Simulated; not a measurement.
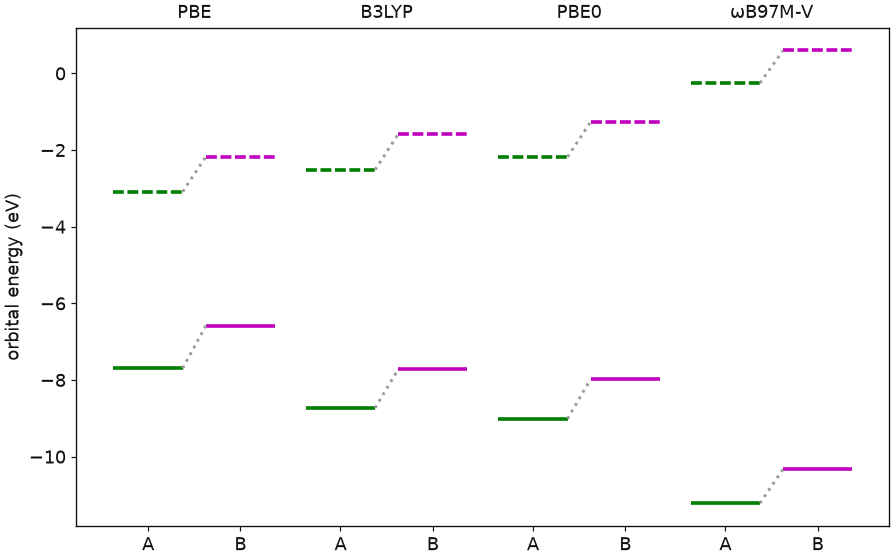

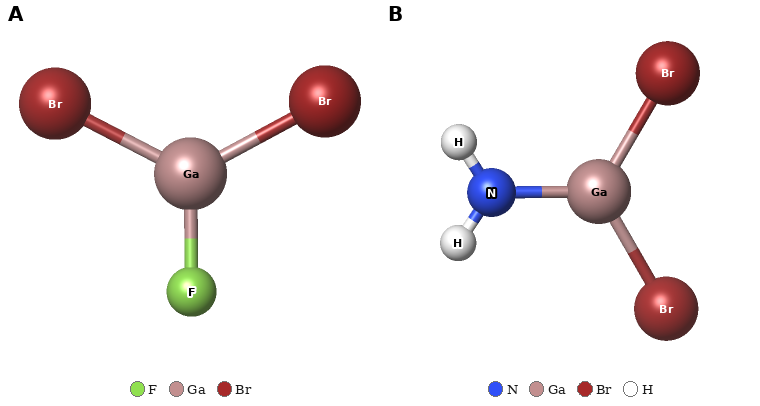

One change: A, GaBr₂F (SMILES [F][Ga]([Br])[Br]), becomes B, GaNH₂Br₂ (SMILES [NH2][Ga]([Br])[Br]). F on Ga is replaced by NH₂. HOMO (solid) and LUMO (dashed) computed in def2-TZVPP at PBE0-D4/def2-TZVP geometries, both minima by their frequencies, gas phase. Empty levels above zero depend strongly on the basis.

> What does the change do to HOMO and LUMO?

PBE: the HOMO rises by 1.11 eV, the LUMO rises by 0.92 eV, and the separation goes from 4.60 to 4.41 eV. B3LYP: the HOMO rises by 1.01 eV, the LUMO rises by 0.93 eV, and the separation goes from 6.22 to 6.13 eV. PBE0: the HOMO rises by 1.04 eV, the LUMO rises by 0.92 eV, and the separation goes from 6.83 to 6.71 eV. ωB97M-V: the HOMO rises by 0.89 eV, the LUMO rises by 0.85 eV, and the separation goes from 10.96 to 10.93 eV.

> Do the functionals agree on the effect?

They agree on the direction for both levels; the HOMO shift lies between 0.89 and 1.11 eV and the LUMO shift between 0.85 and 0.93 eV, while the separations themselves differ by up to 6.5 eV between functionals.
